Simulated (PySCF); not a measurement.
**C$_{7}$H$_{5}$FO: density, localisation and related maps**

| atom | x (Å) | y (Å) | z (Å) |
| --- | --- | --- | --- |
| O | 3.1212 | 0.2989 | -0.6860 |
| C | 2.2900 | -0.5023 | -0.3401 |
| C | 0.8624 | -0.1891 | -0.1282 |
| C | 0.3962 | 1.1182 | -0.3246 |
| C | -0.9431 | 1.4205 | -0.1312 |
| C | -1.8107 | 0.4012 | 0.2598 |
| F | -3.0935 | 0.6861 | 0.4431 |
| C | -1.3748 | -0.9042 | 0.4632 |
| C | -0.0290 | -1.1919 | 0.2661 |
| H | 2.5626 | -1.5736 | -0.1526 |
| H | 1.1133 | 1.8831 | -0.6322 |
| H | -1.3367 | 2.4283 | -0.2762 |
| H | -2.0928 | -1.6667 | 0.7697 |
| H | 0.3388 | -2.2109 | 0.4193 |

Geometry: PBE0-D3(BJ)/def2-SVP.

All numbers below come from PySCF 2.14.0, density-fitted response routines, DFT single point, gas phase, functional wB97X.

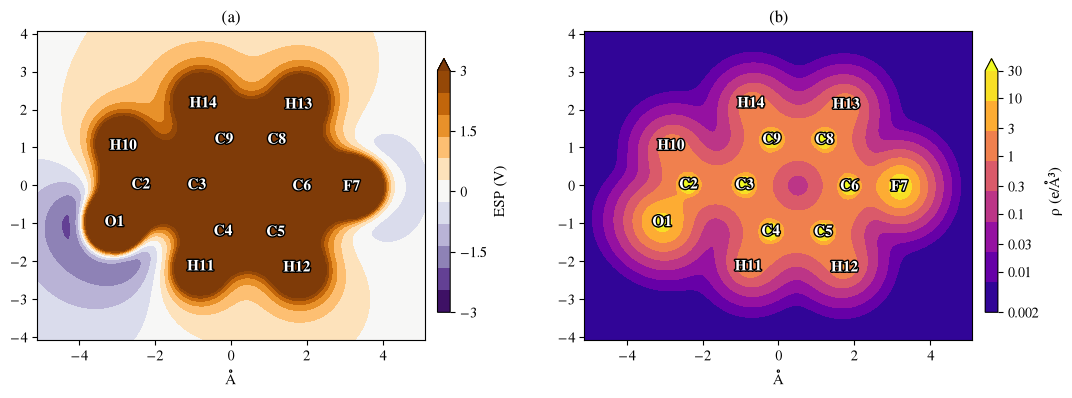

Figure 1. (a) electrostatic potential; (b) total electron density on the molecular plane.

Question: What do the fields say about this system?

Answer: The section cuts through O, C, F and H sites. C–O (1.21 Å): ρ at the midpoint is about 3.4 e/Å³. C–F (1.33 Å): ρ at the midpoint is about 2.4 e/Å³. C–C (1.39 Å): ρ is about 2.2 e/Å³ halfway. C–H (1.09 Å): ρ at the midpoint is about 2 e/Å³. C–C (1.48 Å): ρ is about 1.9 e/Å³ halfway. In this plane, outside the dense part of the molecule, the potential is most negative (−2.0 V) near O1.

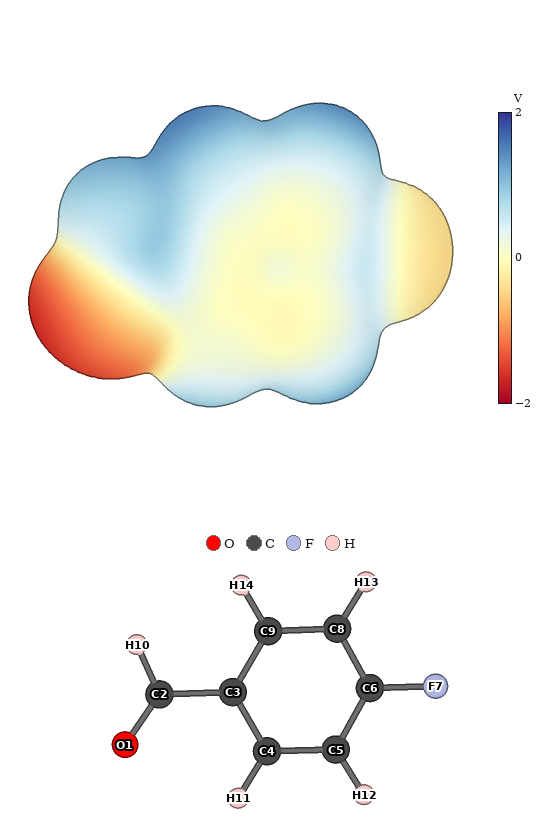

Figure 2. The molecular electrostatic potential painted on the density surface at 0.002 e/bohr³, seen at a tilt; the colour scale runs from red (negative) to blue (positive). The bare structure is drawn below in the same view.

Question: Which sites attract a positive test charge, and which a negative one?

Answer: A positive charge is drawn to the negative regions and a negative charge to the positive ones. The most negative region (about −1.6 V) lies over O1, the most positive (about +1.4 V) over H13 and H14. O1 is a likely acceptor of a hydrogen bond.

Question: How polar is the molecule by this calculation?

Answer: Its dipole moment is 2.34 D.

Timing: the PySCF run behind this (14 atoms in its input) took 43 s of wall time on one thread of Intel Xeon Platinum 8488C, with a peak memory of 1.5 GiB. The host was shared, so the time is rough.
